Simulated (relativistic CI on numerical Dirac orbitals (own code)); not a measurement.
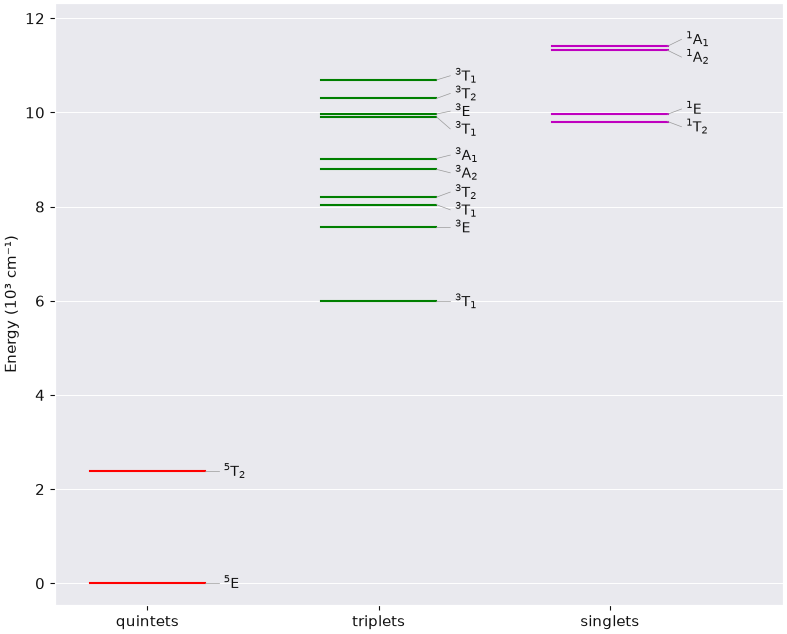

Terms of d⁴ with B = 340 and C = 1,490 cm⁻¹ in a field of Oh symmetry with 10Dq = 2,380 cm⁻¹. Parametric ligand-field model of a d shell (Racah B and C, crystal field, no spin-orbit coupling), computed by exact diagonalisation.

> Give the ground term and the d–d bands.

The ground term is ⁵E, high spin, with 1.0 electrons in the e pair. Lowest spin-allowed bands: ⁵T₂ at 2,380 cm⁻¹. Lowest spin-forbidden terms: ³T₁ at 5,990 cm⁻¹ and ³E at 7,560 cm⁻¹.
